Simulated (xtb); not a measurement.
Energy and gradient calculation, with input and output: CH$_{6}$FPSi

The run: energy and gradient calculation of CH$_{6}$FPSi, SMILES FC[SiH2]P. Method and program: GFN0-xTB (xtb 6.7.1).

The geometry comes from this level: GFN2-xTB.

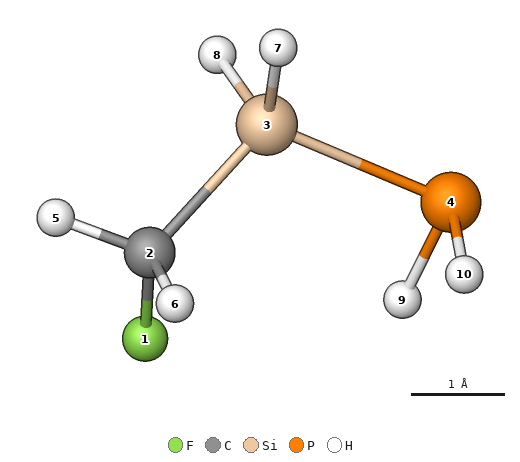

*The input geometry (ball-and-stick view, seen at a tilt; atoms are numbered from 1 in the order of the input).*

Input (struc.xyz)
```
10
start
F     -1.90177000     0.32447000    -0.35606000
C     -0.72059000     1.03337000    -0.44996000
Si     0.77295000    -0.18646000    -0.51109000
P      0.71593000    -1.66654000     1.16830000
H     -0.80205000     1.64831000    -1.34908000
H     -0.69093000     1.69507000     0.42090000
H      1.97682000     0.64361000    -0.42333000
H      0.70718000    -0.91491000    -1.77869000
H     -0.65327000    -1.86124000     1.10741000
H      0.59572000    -0.71567000     2.17161000
```

Machine: 1 thread of Intel Xeon @ 2.50GHz (Skylake/Cascade Lake), 160 GiB of memory available, shared host.

Run as:
```bash
xtb struc.xyz --gfn 0 --grad --parallel 1 | tee struc.out
```

Output
```
* xtb version 6.7.1
   ID    Z sym.   atoms
    1    9 F      1
    2    6 C      2
    3   14 Si     3
    4   15 P      4
    5    1 H      5-10

           -------------------------------------------------
          |                Calculation Setup                |
           -------------------------------------------------

          program call               : xtb struc.xyz --gfn 0 --grad --parallel 1
          coordinate file            : struc.xyz
          omp threads                :                     1

           -------------------------------------------------
          |                 G F N 0 - x T B                 |
           -------------------------------------------------

      * Hamiltonian:
        H0-scaling (s, p, d)           2.000000    2.486800    2.270000
        zeta-weighting                 1.000000
      * Dispersion:
        s8                             2.850000
        a1                             0.800000
        a2                             4.600000
        s9                             0.000000
      * Repulsion:
        kExp                           1.500000
        rExp                           1.000000
      * Coulomb:
        alpha                          0.000000
        third order                    atomic
        anisotropic                    false
      * Polar bond correction:
        rad-shift                      0.053700
        strength                      -0.012900
        en-exp                         3.484700
        en-scale                       0.509700

          ...................................................
          :                      SETUP                      :
          :.................................................:
          :  # basis functions                  40          :
          :  # atomic orbitals                  38          :
          :  # shells                           22          :
          :  # electrons                        26          :
          :  electronic temp.          300.0000000     K    :
          :  accuracy                    1.0000000          :
          :  -> integral cutoff          0.2500000E+02      :
          :  -> integral neglect         0.1000000E-07      :
          ...................................................
  Checking positiv definite overlap ...  done.

         #    Occupation            Energy/Eh            Energy/eV
      -------------------------------------------------------------
         1        2.0000           -0.8143668             -22.1600
       ...           ...                  ...                  ...
         7        2.0000           -0.4843241             -13.1791
         8        2.0000           -0.4751058             -12.9283
         9        2.0000           -0.4650782             -12.6554
        10        2.0000           -0.4553237             -12.3900
        11        2.0000           -0.4334367             -11.7944
        12        2.0000           -0.4160043             -11.3201
        13        2.0000           -0.3958268             -10.7710 (HOMO)
        14                         -0.2414065              -6.5690 (LUMO)
        15                         -0.2340061              -6.3676
        16                         -0.2168695              -5.9013
        17                         -0.2078293              -5.6553
        18                         -0.1476428              -4.0176
       ...                                ...                  ...
        38                          0.9365621              25.4852
      -------------------------------------------------------------
                  HL-Gap            0.1544203 Eh            4.2020 eV
             Fermi-level            0.0000000 Eh            0.0000 eV

 EHT (total)                   0 d,  0 h,  0 min,  0.006 sec
 EHT setup                      ...        0 min,  0.000 sec (  1.879%)
 Coordination number            ...        0 min,  0.000 sec (  0.811%)
 EEQ model density              ...        0 min,  0.000 sec (  1.011%)
 D4 Dispersion                  ...        0 min,  0.000 sec (  2.786%)
 Integral evaluation            ...        0 min,  0.002 sec ( 32.939%)
 Cholesky factorization         ...        0 min,  0.000 sec (  1.168%)
 Zeroth order Hamiltonian       ...        0 min,  0.001 sec (  9.721%)
 Gradient calculation           ...        0 min,  0.003 sec ( 47.131%)

         :::::::::::::::::::::::::::::::::::::::::::::::::::::
         ::                     SUMMARY                     ::
         :::::::::::::::::::::::::::::::::::::::::::::::::::::
         :: total energy             -13.557040484534 Eh    ::
         :: gradient norm              0.025994515376 Eh/a0 ::
         :: HOMO-LUMO gap              4.201990823286 eV    ::
         ::.................................................::
         :: H0 energy                -13.597699729997 Eh    ::
         :: repulsion energy           0.114783968427 Eh    ::
         :: electrostat energy        -0.058807457353 Eh    ::
         :: -> Gsolv                   0.000000000000 Eh    ::
         ::    -> Gsasa                0.000000000000 Eh    ::
         ::    -> Gshift               0.000000000000 Eh    ::
         :: dispersion energy         -0.002438838235 Eh    ::
         :: short-range corr.         -0.012878427377 Eh    ::
         :: add. restraining           0.000000000000 Eh    ::
         :: total charge              -0.000000000000 e     ::
         :::::::::::::::::::::::::::::::::::::::::::::::::::::

           -------------------------------------------------
          |                Property Printout                |
           -------------------------------------------------

    * Orbital Energies and Occupations

         #    Occupation            Energy/Eh            Energy/eV
      -------------------------------------------------------------
         1        2.0000           -0.8143668             -22.1600
         2        2.0000           -0.6354744             -17.2921
         3        2.0000           -0.6057166             -16.4824
         4        2.0000           -0.5804934             -15.7960
         5        2.0000           -0.5343016             -14.5391
         6        2.0000           -0.5033976             -13.6981
         7        2.0000           -0.4843241             -13.1791
         8        2.0000           -0.4751058             -12.9283
         9        2.0000           -0.4650782             -12.6554
        10        2.0000           -0.4553237             -12.3900
        11        2.0000           -0.4334367             -11.7944
        12        2.0000           -0.4160043             -11.3201
        13        2.0000           -0.3958268             -10.7710 (HOMO)
        14                         -0.2414065              -6.5690 (LUMO)
        15                         -0.2340061              -6.3676
        16                         -0.2168695              -5.9013
        17                         -0.2078293              -5.6553
        18                         -0.1476428              -4.0176
        19                         -0.1357327              -3.6935
        20                         -0.1100472              -2.9945
        21                         -0.1038692              -2.8264
        22                         -0.1033583              -2.8125
        23                         -0.0912866              -2.4840
        24                         -0.0744832              -2.0268
       ...                                ...                  ...
        38                          0.9365621              25.4852
      -------------------------------------------------------------
                  HL-Gap            0.1544203 Eh            4.2020 eV
             Fermi-level            0.0000000 Eh            0.0000 eV

     #   Z          covCN         q      C6AA      α(0)
     1   9 F        0.790    -0.225    11.542     3.913
     2   6 C        3.500    -0.212    29.324     8.088
     3  14 Si       3.641     0.436   139.947    21.895
     4  15 P        2.883     0.030   162.653    22.860
     5   1 H        0.924     0.101     1.777     2.085
     6   1 H        0.924     0.096     1.825     2.113
     7   1 H        0.918    -0.111     5.977     3.824
     8   1 H        0.918    -0.097     5.457     3.653
     9   1 H        0.977     0.002     3.023     2.717
    10   1 H        0.977    -0.019     3.391     2.878

 Mol. C6AA /au·bohr⁶  :       1942.660102
 Mol. C8AA /au·bohr⁸  :      75460.670670
 Mol. α(0) /au        :         74.025272

Wiberg/Mayer (AO) data.
largest (>0.10) Wiberg bond orders for each atom

 ---------------------------------------------------------------------------
     #   Z sym  total        # sym  WBO       # sym  WBO       # sym  WBO
 ---------------------------------------------------------------------------
     1   9 F    1.010 --     2 C    0.897
     2   6 C    3.766 --     5 H    0.950     6 H    0.949     3 Si   0.918
                             1 F    0.897
     3  14 Si   3.948 --     4 P    1.092     2 C    0.918     8 H    0.878
                             7 H    0.878
     4  15 P    3.078 --     3 Si   1.092     9 H    0.956    10 H    0.955
     5   1 H    1.009 --     2 C    0.950
     6   1 H    1.009 --     2 C    0.949
     7   1 H    0.921 --     3 Si   0.878
     8   1 H    0.921 --     3 Si   0.878
     9   1 H    0.986 --     4 P    0.956
    10   1 H    0.984 --     4 P    0.955
 ---------------------------------------------------------------------------

Topologies differ in total number of bonds
Writing topology from bond orders to xtbtopo.mol

 dipole moment from electron density (au)
     X       Y       Z
   0.5564   0.5807  -0.0283  total (Debye):    2.045

           -------------------------------------------------
          | TOTAL ENERGY              -13.557040484534 Eh   |
          | GRADIENT NORM               0.025994515376 Eh/α |
          | HOMO-LUMO GAP               4.201990823286 eV   |
           -------------------------------------------------

------------------------------------------------------------------------
------------------------------------------------------------------------
 total:
 *  cpu-time:     0 d,  0 h,  0 min,  0.026 sec
 * ratio c/w:     1.000 speedup
 SCF:
 *  cpu-time:     0 d,  0 h,  0 min,  0.006 sec
 * ratio c/w:     1.000 speedup
```

Standard error
```
normal termination of xtb
```

Summary

- outcome: converged
- electrons treated: 26
- total energy: −13.557040 hartree
- dispersion energy: −0.002439 hartree
- basis functions: 40
- largest force: 0.709 eV/Å
- HOMO: −10.77 eV
- LUMO: −6.57 eV
- dipole moment: 2.05 D
- peak memory: 0.072 GiB
